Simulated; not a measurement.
## Single-point calculation of SnI₂

SnI₂ (Fm-3m, 3 atoms in the cell), computed with DFT, HSE06, plane waves, PAW, no spin polarisation (unnamed code).

The structure was built on a prototype by a generator. The geometry comes from this level: r2SCAN.

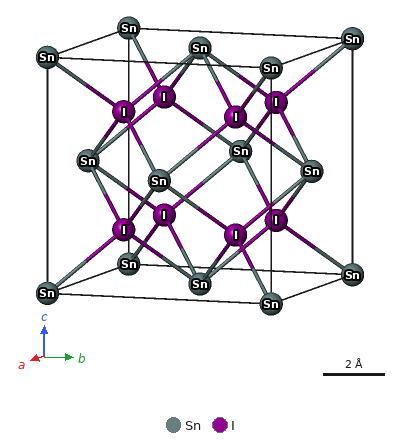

Fig. 1: The structure as given in the input (ball-and-stick view of the cell 4 times as large as that of the calculation, set on its symmetry axes, seen slightly off an axis). An atom can appear more than once, as a periodic image. Near neighbours in the periodic cell (some may lie outside the picture): Sn has 8 I at 3.39 Å; I has 4 Sn at 3.39 Å.

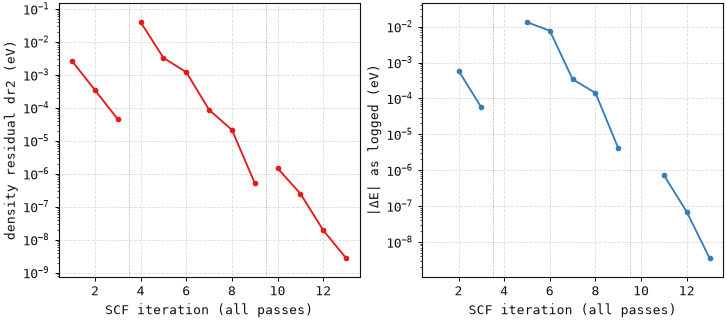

Fig. 2: Convergence of the self-consistent field: density residual dr2 and size of the energy change against the SCF iteration. The run starts with a semilocal functional; after that each stretch between dotted lines is one SCF of the hybrid functional between two exact rebuilds of the exchange operator by the outer loop. Early passes are stopped at a loose threshold. The passes take 3, 6 and 4 iterations.

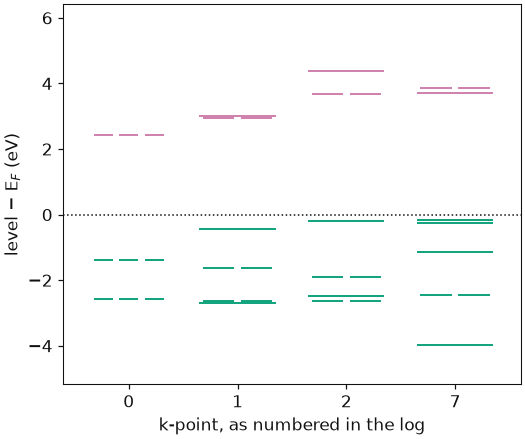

Fig. 3: Kohn–Sham levels near the Fermi level (dotted) at the few k-points that the log prints; levels within 0.02 eV of each other stand side by side. Among these points the highest filled and lowest empty levels are 2.58 eV apart; the gap on the full mesh, 2.13 eV, has an edge at a point that isn't printed.

The input that produced these results follows, with the program's output.

Input:
```yaml
crystal:
  lattice:
    - [0.0, 3.9144023984, 3.9144023984]
    - [3.9144023984, 0.0, 3.9144023984]
    - [3.9144023984, 3.9144023984, 0.0]
  atoms:
    - { symbol: Sn, position: [0.0, 0.0, 0.0] }
    - { symbol: I, position: [0.25, 0.25, 0.25] }
    - { symbol: I, position: [0.75, 0.75, 0.75] }
kpoints:
  mp_grid: { grid: [4, 4, 4] }
  band_path:
    path:
      - [0.0, 0.0, 0.0]
      - [0.5, 0.0, 0.5]
      - [0.625, 0.25, 0.625]
      - [0.375, 0.375, 0.75]
      - [0.5, 0.5, 0.5]
      - [0.5, 0.25, 0.75]
      - [0.0, 0.5, 0.5]
      - [0.0, 0.234375, 0.234375]
    npoints: 1
hamiltonian:
  xc: hse06
scf:
  occupations: { method: fixed }
  n_extra_bands: 4
output:
  forces: true
  stress: true
  eigenvalues: true
```

Launched with:
```bash
dft run input.yaml --threads 4 --pin off --max-ram 3686MiB --backend cpu --events-out ev --progress --plain --runs-dir out
```

Output:
```
Warning: output.stress: scf.convergence.dr2_threshold = 1e-7 eV (the SCF's general default) is looser than the 3e-10 eV advised for a printed stress (1e-10 eV for each atom of the cell: 3). What an SCF threshold leaves in a stress goes as its square root, and in the free energy as the threshold itself, and one threshold admits the most on a small cell: of the crystals measured, under no hybrid functional and no lock of the moments, on runs that ended without the residual-converged pass, on stresses that held no estimate of that error, the worst erred by over 100 MPa in a component at 1e-7 eV an atom and by under 5 at 1e-10. Set scf.convergence.dr2_threshold to 3e-10 eV or tighter. The threshold is an SCF's pass mark: one that does not reach it within its budget of iterations ends unconverged, or closes short of it on a stop that the run arms, and scf.convergence.dr2_threshold's page says what that costs each kind of run
Warning: output.stress: scf.exx.energy_threshold = 1e-6 eV is looser than the 3e-8 eV advised for a stress under a hybrid functional (1e-8 eV for each atom of the cell: 3). Every SCF of the exchange loop can meet its threshold on dr2 while the loop round them stops early: no threshold on dr2 bounds what that leaves in the stress. Set scf.exx.energy_threshold to 3e-8 eV or tighter. The threshold is the loop's pass mark: a loop that does not reach it within its budget of cycles ends unconverged, and scf.exx.energy_threshold's page has the law
scf.n_extra_bands = 4 over 24 filled bands (N_el = 48.0): the run solves 28 bands
Engine: dft, aarch64-unknown-linux-gnu
Pseudopotentials: kind: paw
Pseudopotential: Sn, paw, valence charge 14, recommended cutoff 420 eV (normal), Sn.paw
Pseudopotential: I, paw, valence charge 17, recommended cutoff 420 eV (normal), I.paw
Functional definition: HSE06
  parameter a = 0.25
  parameter omega = 0.11/bohr
  exchange = pbe_x - a*pbe_x_sr(omega) + a*exact_x_sr(omega)
  correlation = pbe_c
davidson cushion auto → on  (no smearing: the cushion is to keep the highest requested band from converging to the state above it; pin scf.eigensolver.cushion to override)
Crystal: 3 atoms, lattice volume = 119.957 Å³
Basis set: ecut = 420 eV, 2397 PW (Γ), exchange–correlation on 80×80×80 points (8 copies of the dense FFT grid, shifted against one another)
Bands: 28, of which v1, the nominal top of the filled ones, is band 24 counted from 1 (23 counted from 0)
Symmetry: 48 space group operations
Space group: Fm-3m (ITA 225), of the structure as read, at distance tolerance 4.9e-5 Å
k-points: 8 of 64
Non-local potential: Sn, projectors of the file, l = 0: 2, l = 1: 2, l = 2: 2, l = 3: 2
Non-local potential: I, projectors of the file, l = 0: 2, l = 1: 2, l = 2: 2, l = 3: 2
PAW form: soft (Blöchl's): semilocal exchange-correlation on the pseudo side does not see the compensation charge
PAW frozen core: Sn, regenerated for the run's functional, and the local potential with it (the file was generated under x = pbe(κ = 0.804, μ = 0.2195149727645171), c = pbe(β = 0.06672455060314922))
PAW frozen core: I, regenerated for the run's functional, and the local potential with it (the file was generated under x = pbe(κ = 0.804, μ = 0.2195149727645171), c = pbe(β = 0.06672455060314922))
PAW one-centre angular grid: Sn, 590 points (default); XC on 64 Gauss nodes
PAW one-centre angular grid: I, 590 points (default); XC on 96 Gauss nodes
Initial density: superposition of atomic densities (neutral atoms: chi_scale 0, normalization atom), corrected by the library's trained network
Initial wavefunctions: pseudopotential atomic-orbital guess
Functional: x = pbe(κ = 0.804, μ = 0.2195149727645171), c = pbe(β = 0.06672455060314922), warm-up for x = pbe(κ = 0.804, μ = 0.2195149727645171) + 0.25 (exact − pbe) at short range (hse, ω = 0.20786987370883472 Å⁻¹), c = pbe(β = 0.06672455060314922); HSE06 as pw.x's `hse` composes it (authors' and Libxc's form: `xc: wpbeh`)
SCF iter   1: F=—  HF=-21051.178062 eV  |F-HF|=—  |Δ(HF+E_count)|=         —  Δρ=1.04e-3  dr2=2.59e-3  ethr=1.77e-3  ⟨swp⟩=8.6  Hψ=906  notcnv=0
preconditioner: auto → none  [insulator: Δε(μ)=1.415 eV  Ē_g=8.068 eV  n_scr=26 (ndim 8)  ℏωp=14.4 eV  f_vac=0.130]
SCF iter   2: F=—  HF=-21051.178657 eV  |F-HF|=—  |Δ(HF+E_count)|=   5.95e-4  Δρ=4.54e-4  dr2=3.43e-4  ethr=5.40e-6  ⟨swp⟩=5.8  Hψ=803  notcnv=0  defer=3
SCF iter   3: F=-21051.178817 eV  HF=-21051.178713 eV  |F-HF|=1.04e-4  |Δ(HF+E_count)|=   5.59e-5  Δρ=2.40e-4  dr2=4.47e-5  ethr=7.14e-7  ⟨swp⟩=4.1  Hψ=592  notcnv=0  defer=1
SCF 1 stopped early in 3 iterations: F = -21051.178817 eV  dr2 = 4.47e-5
  greatest PAW one-centre occupation: 0.999 electrons in one spin orbital (limit 2), on the I atom at site 2 (counted from 0), in its partial waves of l = 2
Initial density: handed on by an earlier stage of this run
Initial wavefunctions: those handed on with the density
Functional: x = pbe(κ = 0.804, μ = 0.2195149727645171) + 0.25 (exact − pbe) at short range (hse, ω = 0.20786987370883472 Å⁻¹), c = pbe(β = 0.06672455060314922); HSE06 as pw.x's `hse` composes it (authors' and Libxc's form: `xc: wpbeh`)
Exchange kernel: α = 0.2500, screened, ω = 0.2079 Å⁻¹, Wigner–Seitz truncation, v(0) = 1046.0397 eV·Å³, q-mesh 4×4×4, nearest image of the exchange supercell L = 22.14 Å, pair-density grid 20×20×20, without the augmentation charges, whose exchange is taken in its separable form by FFT convolution over the k-point mesh (sized by the pseudopotential files, 32×32×32 at the most), smooth part of the exact exchange by density-matrix convolution
Frozen-core exchange: fock
SCF iter   1: F=—  HF=-21064.557229 eV  |F-HF|=—  |Δ(HF+E_count)|=         —  Δρ=3.81e-3  dr2=3.97e-2  ethr=9.31e-7  ⟨swp⟩=7.5  Hψ=1105  notcnv=0
preconditioner: auto → none  [insulator: Δε(μ)=2.228 eV  Ē_g=9.278 eV  n_scr=26 (ndim 8)  ℏωp=14.4 eV  f_vac=0.129]
SCF iter   2: F=—  HF=-21064.543888 eV  |F-HF|=—  |Δ(HF+E_count)|=   1.33e-2  Δρ=1.36e-3  dr2=3.27e-3  ethr=9.31e-7  ⟨swp⟩=5.0  Hψ=853  notcnv=0
SCF iter   3: F=—  HF=-21064.551580 eV  |F-HF|=—  |Δ(HF+E_count)|=   7.69e-3  Δρ=8.42e-4  dr2=1.20e-3  ethr=9.31e-7  ⟨swp⟩=4.0  Hψ=809  notcnv=0
SCF iter   4: F=—  HF=-21064.551240 eV  |F-HF|=—  |Δ(HF+E_count)|=   3.40e-4  Δρ=2.53e-4  dr2=8.65e-5  ethr=9.31e-7  ⟨swp⟩=3.0  Hψ=602  notcnv=0
SCF iter   5: F=—  HF=-21064.551382 eV  |F-HF|=—  |Δ(HF+E_count)|=   1.42e-4  Δρ=8.39e-5  dr2=2.13e-5  ethr=1.22e-7  ⟨swp⟩=3.0  Hψ=569  notcnv=0
iter 6 solved again at ethr=6.14e-10 eV; its pass at ethr=3.47e-8 eV (dr2=2.95e-7 eV) is discarded
SCF iter   6: F=-21064.551378 eV  HF=-21064.551378 eV  |F-HF|=1.42e-7  |Δ(HF+E_count)|=   4.08e-6  Δρ=1.97e-5  dr2=5.17e-7  ethr=6.14e-10  ⟨swp⟩=4.0  Hψ=1298  notcnv=0
SCF 2 stopped early in 6 iterations: F = -21064.551378 eV  dr2 = 5.17e-7
hybrid outer 1: dexx = +8.881e-3 eV, tail = 6.29e-5 eV
Exchange kernel: α = 0.2500, screened, ω = 0.2079 Å⁻¹, Wigner–Seitz truncation, v(0) = 1046.0397 eV·Å³, q-mesh 4×4×4, nearest image of the exchange supercell L = 22.14 Å, pair-density grid 20×20×20, without the augmentation charges, whose exchange is taken in its separable form by FFT convolution over the k-point mesh (sized by the pseudopotential files, 32×32×32 at the most), smooth part of the exact exchange by density-matrix convolution
Frozen-core exchange: fock
SCF iter   1: F=—  HF=-21064.551018 eV  |F-HF|=—  |Δ(HF+E_count)|=         —  Δρ=3.50e-5  dr2=1.46e-6  ethr=6.55e-7  ⟨swp⟩=4.0  Hψ=539  notcnv=0
preconditioner: auto → none  [insulator: Δε(μ)=2.135 eV  Ē_g=9.217 eV  n_scr=26 (ndim 8)  ℏωp=14.4 eV  f_vac=0.130]
SCF iter   2: F=—  HF=-21064.551019 eV  |F-HF|=—  |Δ(HF+E_count)|=   7.27e-7  Δρ=1.48e-5  dr2=2.47e-7  ethr=2.83e-9  ⟨swp⟩=4.1  Hψ=743  notcnv=0
SCF iter   3: F=—  HF=-21064.551019 eV  |F-HF|=—  |Δ(HF+E_count)|=   6.87e-8  Δρ=6.04e-6  dr2=1.92e-8  ethr=4.44e-10  ⟨swp⟩=3.0  Hψ=575  notcnv=0
SCF iter   4: F=-21064.551019 eV  HF=-21064.551019 eV  |F-HF|=5.53e-10  |Δ(HF+E_count)|=   3.55e-9  Δρ=9.88e-7  dr2=2.74e-9  ethr=3.57e-11  ⟨swp⟩=3.6  Hψ=576  notcnv=0  defer=2
SCF 3 converged in 4 iterations: F = -21064.551019 eV  dr2 = 2.74e-9
  Residual-converged pass: ⟨swp⟩=2.9  Hψ=639  notcnv=0  max |occ|·‖R‖ = 2.4e-6 eV (tolerance 2.4e-6 eV)  dr2=2.73e-9  dr2_onsite=6.91e-10  max |Δocc| = 0.0e0
hybrid outer 2: dexx = +6.568e-7 eV, tail = 2.47e-8 eV, Δε = 3.38e-3 eV (about 1.16e-4 eV left of the loop's levels)
NSCF: frozen V_eff on 8 k-points
hybrid SCF converged: 2 outer / 10 inner (+3 warm-up), last move |dexx| = 6.57e-7 eV, tail = 2.47e-8 eV
Stability not checked: this state was not tested for a lower state beside it, because the functional holds exact exchange (a hybrid, or Hartree-Fock), whose exchange loop this test does not read (fock_operator; see scf.lower_state_search)
Free energy (F): -21064.551019 eV
Frozen-core exchange: fock
Harris-Foulkes:  -21064.551019 eV  (|F-HF|=5.53e-10)
Internal energy: -21064.551019 eV  (E = F + TS)
E sigma→0 (E₀):  -21064.551019 eV
Fermi energy:    5.053422 eV
--- Per-component energies (eV) ---
  E_band       = -1008.548680
  E_kinetic    = 559.394161
  E_local      = -5174.724815  (includes V_loc(G=0)·N_el)
  E_nonlocal   = -217.135664
  E_hartree    = 2728.620307
  E_xc         = -507.193558
  E_vxc        = -282.669496  (∫ρ·V_xc dr)
  E_exx        = -136.204111  (= α·E_x^exact, valence–valence)
  E_paw        = -13771.908900  (= ΣΔE_a)
  E_vpaw       = -1078.244806  (= ΣTr[D̂ρ^β])
  E_aug_tail   = -0.000023  (compensation charges beyond the density's cutoff)
  E_ewald      = -4544.942243
  E_core_change = -0.456169  (= ΣΔE_core)
  E_smearing   = -0.000000  (= −TS)
  E_closure    = -0.000003  (closes the sum)
  Σ components = -21064.551019   (vs F -21064.551019, Δ=0.00e0)
--- Forces (eV/Å), atoms counted from 1 ---
  atom   1  Sn    -0.00000000     0.00000000    -0.00000000
  atom   2  I     -0.00000000    -0.00000000     0.00000000
  atom   3  I     -0.00000000    -0.00000000     0.00000000
  max |Σ_I F_I| component: 9.25e-18 eV/Å
--- Stress (GPa, compression-positive) ---
       -0.241222       0.000000      -0.000000
        0.000000      -0.241222       0.000000
       -0.000000       0.000000      -0.241222
  P = ⅓ Tr σ = -0.2412 GPa (-2.412 kbar)
--- Band table (eV; the first three rows and the last of 8) ---
  k-point 0: bands = ["-41.4585", "-41.4585", "-41.4580", "-41.4580", "-41.4580", "-41.4573", "-41.4573", "-41.4573", "-41.4556", "-41.4556", "-18.3867", "-18.3867", "-18.3867", "-18.3839", "-18.3839", "-8.4656", "-6.9866", "-0.2784", "2.4690", "2.4690", "2.4690", "3.6547", "3.6547", "3.6547", "7.4735", "7.4735", "7.4735", "11.5103"]
  k-point 1: bands = ["-41.4580", "-41.4580", "-41.4579", "-41.4578", "-41.4578", "-41.4574", "-41.4574", "-41.4574", "-41.4559", "-41.4559", "-18.3870", "-18.3864", "-18.3864", "-18.3839", "-18.3839", "-8.2343", "-7.1746", "-1.0101", "2.3694", "2.4214", "2.4214", "3.4129", "3.4129", "4.5992", "7.9996", "7.9996", "8.0515", "12.4379"]
  k-point 2: bands = ["-41.4577", "-41.4576", "-41.4576", "-41.4576", "-41.4576", "-41.4576", "-41.4570", "-41.4570", "-41.4570", "-41.4570", "-18.3873", "-18.3861", "-18.3861", "-18.3838", "-18.3838", "-7.7019", "-7.6628", "-1.6004", "2.4155", "2.4155", "2.5598", "3.1428", "3.1428", "4.8533", "8.7418", "8.7418", "9.4250", "12.2270"]
  k-point 7: bands = ["-41.4578", "-41.4578", "-41.4578", "-41.4577", "-41.4576", "-41.4576", "-41.4575", "-41.4575", "-41.4561", "-41.4561", "-18.3869", "-18.3869", "-18.3854", "-18.3840", "-18.3838", "-7.6134", "-7.6134", "-2.2103", "1.0809", "2.6064", "2.6064", "3.9169", "4.8116", "4.8940", "8.7635", "8.9185", "8.9185", "12.2610"]
```

File bands.tsv:
```
# k_distance	band_0	band_1	band_2	band_3	band_4	band_5	band_6	band_7	band_8	band_9	band_10	band_11	band_12	band_13	band_14	band_15	band_16	band_17	band_18	band_19	band_20	band_21	band_22	band_23	band_24	band_25	band_26	band_27
# fermi_ev = 5.053422
# lock_threshold_ev = 1e-6
# [0, 0, 0] at k_distance = 0.000000
# [0.5, 0, 0.5] at k_distance = 0.802573
# [0.625, 0.25, 0.625] at k_distance = 1.086325
# [0.375, 0.375, 0.75] at k_distance = 1.577798
# [0.5, 0.5, 0.5] at k_distance = 2.069272
# [0.5, 0.25, 0.75] at k_distance = 2.636777
# [0, 0.5, 0.5] at k_distance = 3.534080
# [0, 0.234375, 0.234375] at k_distance = 3.960447
# levels_relative_to = fermi_ev
# free_energy_ev = -21064.551019
# largest_residual_norms_ev = 2.724e-4 5.731e-4 4.464e-5 4.491e-4 4.569e-4 4.100e-4 3.952e-4 2.451e-5 2.906e-5 2.661e-5 1.638e-4 1.646e-4 1.643e-4 1.888e-4 2.054e-4 3.102e-4 1.886e-4 5.154e-4 7.875e-4 9.543e-4 9.683e-4 1.086e-3 1.107e-3 1.624e-3 1.019e-3 1.245e-3 1.358e-3 1.615e-3
0.000000	-46.511905	-46.511905	-46.511413	-46.511413	-46.511413	-46.510763	-46.510763	-46.510763	-46.508987	-46.508987	-23.440114	-23.440114	-23.440114	-23.437357	-23.437357	-13.518983	-12.039983	-5.331857	-2.584468	-2.584468	-2.584468	-1.398717	-1.398717	-1.398717	2.420127	2.420127	2.420127	6.456837
0.802573	-46.511868	-46.511421	-46.511056	-46.511056	-46.510999	-46.510999	-46.510883	-46.510775	-46.509907	-46.508872	-23.441783	-23.438780	-23.438780	-23.437591	-23.437058	-12.891673	-12.413075	-7.286090	-3.753275	-3.753275	-1.571405	-0.385114	-0.385114	0.000000	2.472506	4.515020	4.515020	6.465085
1.086325	-46.511435	-46.511302	-46.511075	-46.511052	-46.511019	-46.511003	-46.510994	-46.510851	-46.509752	-46.509323	-23.441003	-23.439408	-23.438954	-23.437474	-23.437167	-12.766573	-12.574765	-7.218852	-3.608016	-3.493928	-1.319641	-1.136213	-0.827510	-0.125415	3.545356	3.956506	4.108286	6.658662
1.577798	-46.511435	-46.511302	-46.511075	-46.511052	-46.511019	-46.511003	-46.510994	-46.510851	-46.509752	-46.509323	-23.441003	-23.439408	-23.438954	-23.437474	-23.437167	-12.766573	-12.574765	-7.218852	-3.608016	-3.493928	-1.319641	-1.136213	-0.827510	-0.125415	3.545356	3.956506	4.108286	6.658662
2.069272	-46.511099	-46.511065	-46.511065	-46.511047	-46.511047	-46.511024	-46.510406	-46.510406	-46.510405	-46.510405	-23.440762	-23.439519	-23.439519	-23.437230	-23.437230	-12.755326	-12.716219	-6.653848	-2.637882	-2.637882	-2.493572	-1.910662	-1.910662	-0.200118	3.688422	3.688422	4.371565	7.173598
2.636777	-46.511248	-46.511239	-46.511239	-46.511160	-46.511027	-46.511027	-46.510912	-46.510899	-46.509523	-46.509523	-23.440276	-23.440276	-23.438783	-23.437456	-23.437192	-12.666820	-12.666820	-7.263688	-3.972523	-2.447012	-2.447012	-1.136564	-0.241855	-0.159374	3.710092	3.865104	3.865104	7.207541
3.534080	-46.511868	-46.511421	-46.511056	-46.511056	-46.510999	-46.510999	-46.510883	-46.510775	-46.509907	-46.508872	-23.441783	-23.438780	-23.438780	-23.437591	-23.437058	-12.891673	-12.413075	-7.286090	-3.753275	-3.753275	-1.571405	-0.385114	-0.385114	0.000000	2.472506	4.515020	4.515020	6.465085
3.960447	-46.511882	-46.511402	-46.511234	-46.511234	-46.511002	-46.510859	-46.510859	-46.510776	-46.509837	-46.508913	-23.440866	-23.439499	-23.439499	-23.437461	-23.437215	-13.264667	-12.217130	-6.252774	-3.241274	-3.241274	-1.593799	-1.394309	-0.877455	-0.877455	2.129136	3.424162	3.424162	6.914287
```

Summary:

- outcome: converged
- space group (tolerance 0.01 Å): Fm-3m (225)
- electrons treated: 48
- free energy: −21064.5510 eV
- Fermi energy: 5.053 eV
- gap on the k-point mesh: 2.13 eV
- pressure: −0.24 GPa
- largest force (length of the vector): under 0.001 eV/Å
- hardware: 4 threads of Arm Neoverse V1, 24 GiB of memory available, shared host
- wall time: 48 s (CPU time 2.9 min)
- peak memory: 1.5 GiB

Notes:

Warnings of the run: the exchange loop's threshold is looser than advised for the stress; the SCF threshold is looser than advised for the printed stress.
